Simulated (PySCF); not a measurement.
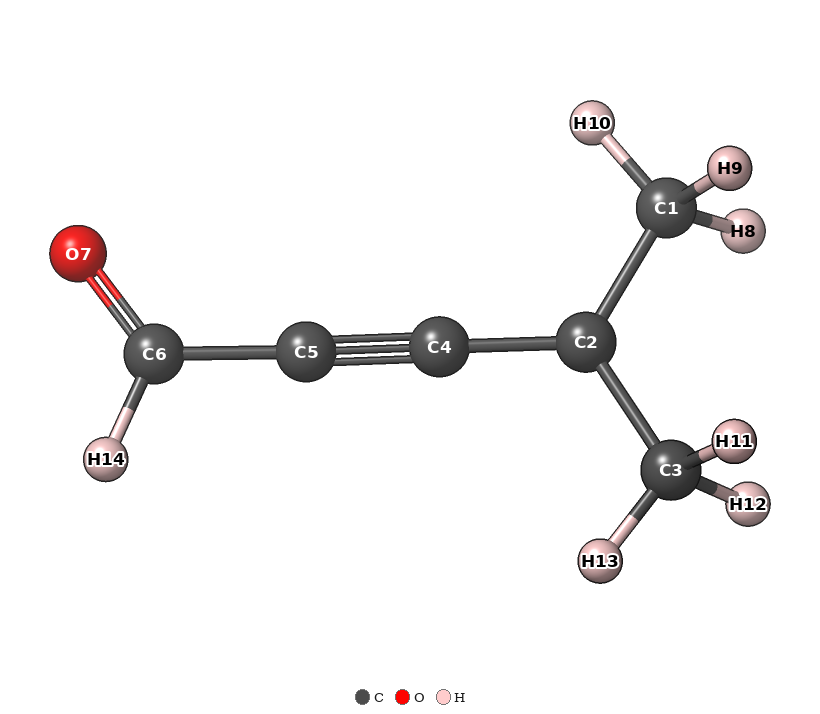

State: neutral, doublet. The computed structure is the end point of a GFN2-xTB optimisation. No frequency run is at hand to confirm it as a minimum. Level of theory: UKS B3LYP, pcH-1 on C H O, non-relativistic (PySCF 2.14.0). Fermi-contact and spin-dipolar terms alone, no spin-orbit part.

Question: Which nucleus has the largest dipolar (anisotropic) hyperfine coupling?

Answer: 13C at C2: principal values −51.0, −50.7, 101.7 MHz.

List the isotropic and dipolar parts for the nuclei with the largest dipolar parts, one of each equivalent set.

```
atom  isotope  a_iso (MHz)   dipolar part (MHz)
  C2      13C         55.4  −51.0, −50.7, 101.7
  O7      17O        −15.1    −66.8, 33.2, 33.6
  C5      13C         35.7   −36.6, −26.8, 63.4
  C4      13C        −55.3    −19.1, −0.7, 19.8
  C6      13C        −24.9       −7.5, 1.4, 6.1
 H11       1H         66.1      −3.1, −2.3, 5.4
  H8       1H         66.0      −3.1, −2.3, 5.4
 H14       1H         −0.1      −3.3, −1.6, 4.9
```

Timing: the PySCF run behind this (14 atoms in its input) took 43 s on one thread of Arm Neoverse V2, with a peak memory of 0.86 GiB. The host was shared with other jobs.
